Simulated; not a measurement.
Consider NbCSeS (slab).

Input

```
crystal:
  lattice:
    - [3.3773692121, 0.0, 0.0]
    - [-1.688684606, 2.9248875357, 0.0]
    - [0.0, 0.0, 20.2427109261]
  atoms:
    - { symbol: Nb, position: [0.0, 0.0, 0.2833078999] }
    - { symbol: S, position: [0.3333333333, 0.6666666667, 0.3577935264] }
    - { symbol: Se, position: [0.3333333333, 0.6666666667, 0.1976019919] }
    - { symbol: C, position: [0.3333333333, 0.6666666667, 0.4995729556], spin: 2.0 }
basis:
  ecutwfc: 420
kpoints:
  mp_grid: { grid: [9, 9, 1] }
hamiltonian:
  xc: pbe
  dispersion: d3bj
scf:
  occupations: { method: gaussian, width: 0.1 }
output:
  forces: true
  eigenvalues: true
  populations: true
  write_density: true
  write_potential: true
  elf: true
  volumetric_format: npy
magnetization:
  spin_polarized: true
efield:
  axis: 3
  dipole_correction: true
  ramp_width: 0.04
```

Command:

```sh
dft run input.yaml --threads 1 --pin off --max-ram 3072MiB --backend cpu --events-out ev --progress --plain --runs-dir out
```

Not relaxed (largest force 0.8 eV/Å); spin-polarised.

Computed with DFT PBE+D3(BJ), scalar-relativistic, plane waves, PAW.

**What will maps of the valence pseudo-density, electron localisation function and spin density show?**

Nb–S (2.46 Å): the density is about 0.52 e/Å³ at the midpoint; the ELF peaks at about 0.85 in the valence shell of S, 0.8 Å from its nucleus, and is about 0.40 at the midpoint.
Nb–Se (2.61 Å): ρ is about 0.46 e/Å³ halfway; the ELF is about 0.50 at the midpoint.
C–S (2.87 Å): ρ at the midpoint is about 0.17 e/Å³; the ELF peaks at about 0.90 in the valence shell of S, 0.9 Å from its nucleus, and drops to about 0.30 between the two atoms.
The spin density sits on C: +1.5 μB in one cell of 4 atoms, with smaller moments on Nb (up to −0.12 μB) and S (up to −0.08 μB): a single local moment. The cell of the calculation (4 atoms) carries 1.5 μB of net spin moment.

**Does the calculation make it a metal, or give it a gap?**

It is metallic or semimetallic at this level of theory: no gap opens.

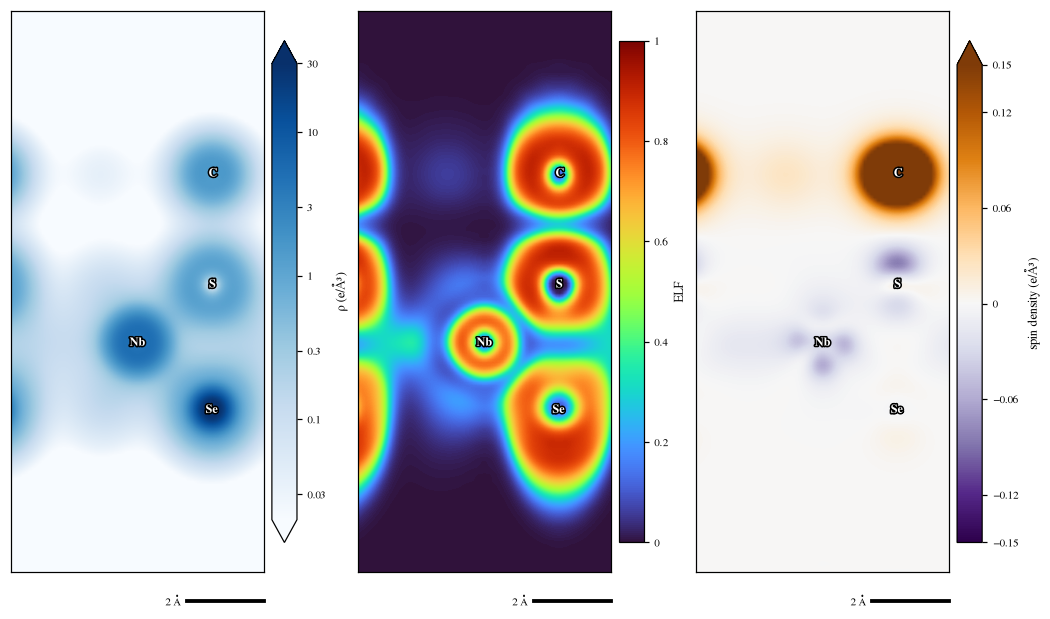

Computed valence pseudo-density, electron localisation function and spin density on the (110) plane of the calculation cell, a cut from vacuum to vacuum, in this order. 

Core electrons are frozen (PAW), and the valence fields are smoothed inside the atomic spheres.

Timing: the PBE+D3(BJ) single point behind this (4 atoms in its input) needed 14 s of wall time on one thread of Intel Xeon Platinum 8488C (Sapphire Rapids), with a peak memory of 0.55 GiB. The host was shared, and the program was a development build.
